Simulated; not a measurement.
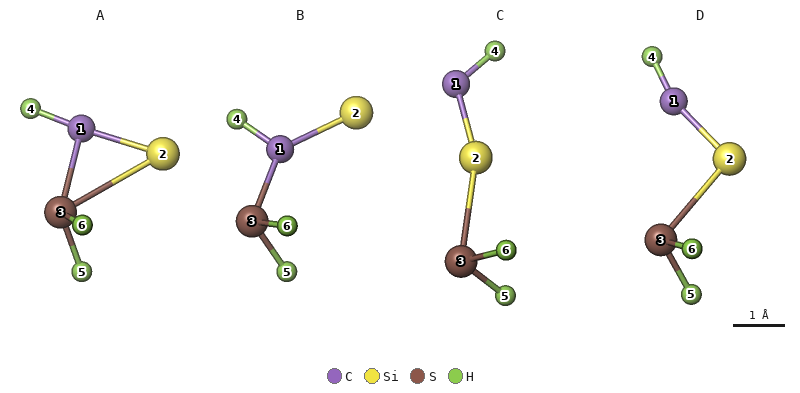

4 geometries from one relaxation of CH3SSi (charge +1), in shuffled order. Style: ball-and-stick. Shown from a free direction.

Level of theory: RKS PBE0-D4/def2-TZVP. Set-up: force threshold 0.005 eV/Å; at most 200 steps.

Question: Order the frames from highest to lowest energy.

Answer: C, D, A, B. They are steps 0, 6, 13, 23, at +62.7 kcal/mol, +39.1 kcal/mol, +15.7 kcal/mol relative to the last. The atom that moves furthest after the best rigid fit is H4 (1.94 Å). By element the largest moves are H 1.94 Å, Si 1.91 Å, C 1.54 Å, S 0.92 Å. Near-neighbour distances that change, for instance: C1–S3 4.001 → 1.722 Å, Si2–S3 2.363 → 3.223 Å, C1–Si2 1.701 → 1.735 Å, C1–H4 1.086 → 1.095 Å. New bonds form: C1–S3 (4.00 → 1.72 Å). Bonds break: Si2–S3 (2.36 → 3.22 Å). Among the angles between lasting bonds that change: Si2–C1–H4 120.8° → 113.6°. After 21 accepted moves (23 points after the start) the energy has fallen by 62.7 kcal/mol. The largest force component goes from 1.3 to 0.0043 eV/Å. The line search rejected the trial steps at points 18, 22 of the run.

The PBE0-D4/def2-TZVP relaxation behind this (6 atoms in its input) needed 38 s of wall time on 2 threads of Arm Neoverse V2. The command was `dft run in.yaml --threads 2 --pin off --events-out ev --progress --plain --max-ram 4352MiB`. The host was shared with other jobs. The program was a development build.
